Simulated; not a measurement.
# Run report: Co, atomic calculation

Atomic cobalt (Co) in the configuration [Ar] 3d8 4s1 (open shells shared over both j by 2j + 1). Computed at this level: Dirac Kohn-Sham, PBEsol, spin-unpolarised, spherical densities, point nucleus (the in-house radial solver).

The input:
```
Z 27
configuration [Ar] 3d8 4s1
relativity Dirac
functional pbe_sol,pbe_sol
spin unpolarised
j_filling average
nucleus point
c 137.035999084
```

Energies in input and log are in hartree, lengths in bohr.

Hardware: 1 thread of Arm Neoverse N1, 77 GiB of memory available, shared host.

Launched within a batch (the task file carries these settings):
```bash
python <driver script> task.json out
```

The program's output:
```
1s1/2   1   2.0000        -278.52656164
2s1/2   1   2.0000         -32.79838777
2p1/2   1   2.0000         -28.43881901
2p3/2   1   4.0000         -27.89470615
3s1/2   1   2.0000          -3.57617523
3p1/2   1   2.0000          -2.28057148
3p3/2   1   4.0000          -2.21328474
3d3/2   1   3.2000          -0.16034196
3d5/2   1   4.8000          -0.15394783
4s1/2   1   1.0000          -0.16089747
Etot -1391.979535335752
Ekin 1412.6949350867835
Encl -3343.340416064351
Eh 596.9612770705095
Exc -58.29533142869404
err 1.3180765159706461e-11
it 18
```

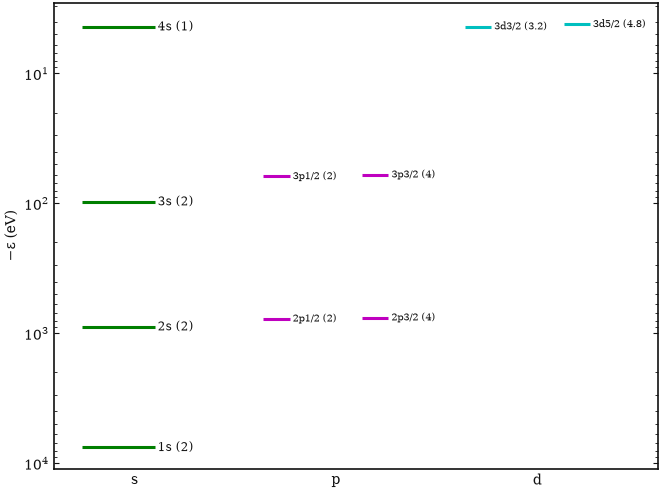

All occupied levels, on a logarithmic scale of binding energy, are drawn (occupations in brackets, the lower j at the left of each column). The highest occupied level is 3d5/2 at −4.19 eV. The highest 6 occupied levels, from the top down, are 3d5/2 (−4.19 eV), 3d3/2 (−4.36 eV), 4s (−4.38 eV), 3p3/2 (−60.2 eV), 3p1/2 (−62.1 eV), 3s (−97.3 eV). Spin-orbit splittings: 3d 0.174 eV, 3p 1.83 eV, 2p 14.8 eV.

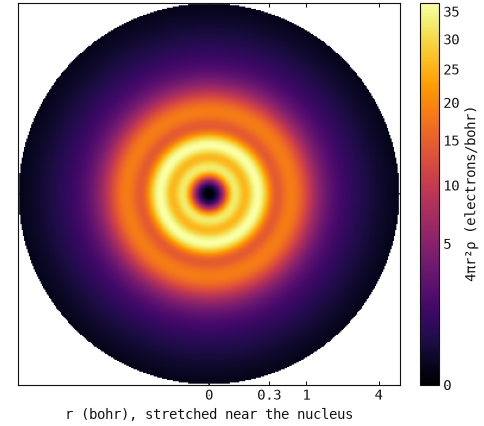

The radial density 4πr²ρ as a disc about the nucleus, with the radius drawn as r to the power 0.4. There are 3 maxima, at r = 0.0391, 0.179 and 0.663 bohr, parted by minima at 0.0855 and 0.420 bohr, inside which lie 2.1 and 10.8 electrons. The configuration has 4 principal shells, so not every shell has a maximum of its own.

Summary:

- outcome: converged
- total energy: −1391.9795 hartree
- kinetic energy: 1412.6949 hartree
- electron–nucleus energy: −3343.3404 hartree
- Hartree energy: 596.961277 hartree
- exchange–correlation energy: −58.295331 hartree
- radius at density 0.001 e/bohr³: 4.23 bohr
- SCF iterations: 18

Cost: the run behind this took 0.17 s (wall time) on one thread of Arm Neoverse N1. The machine was shared with other jobs.
